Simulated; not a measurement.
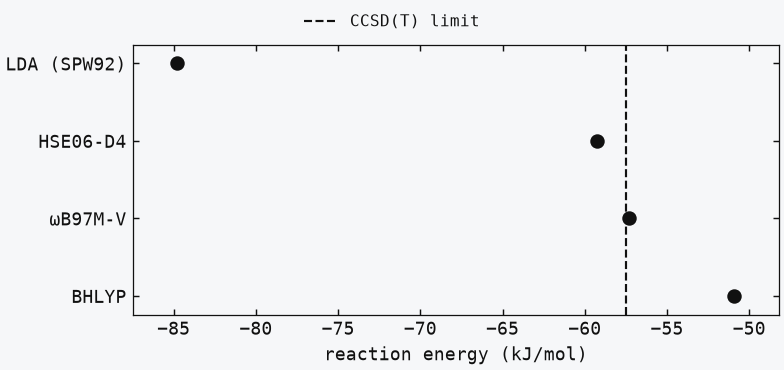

Electronic reaction energy of GaHOClF ([OH][Ga]([F])[Cl]) + F ([F]) [doublet] → GaOClF ([O][Ga]([F])[Cl]) [doublet] + HF (F) (SMILES in brackets) at several levels (functionals in def2-TZVPP unless a basis is named), isolated molecules at PBE0-D4 triple-zeta geometries, minima by their frequencies, no zero-point or thermal terms. The line is frozen-core CCSD(T) at the basis limit (MP2 extrapolated from triple and quadruple zeta, plus CCSD(T) less MP2 in a smaller set). No dispersion term is added to BHLYP.

Q: Which level comes closest to the line (CCSD(T) limit), and which misses most?

A: Closest ωB97M-V (−57.3 kJ/mol), against −57.5 kJ/mol; farthest LDA (SPW92) (−84.8 kJ/mol).

Q: Give the values.

A:
| level | kJ/mol | less CCSD(T) limit |
| --- | --- | --- |
| LDA (SPW92) | −84.8 | −27.3 |
| HSE06-D4 | −59.2 | −1.7 |
| ωB97M-V | −57.3 | 0.2 |
| BHLYP | −50.9 | 6.6 |
| CCSD(T) limit | −57.5 | 0.0 |

Caveats: no scalar relativity up to krypton; outer-core shells are correlated without core-valence functions, which makes the correlated values less sure.
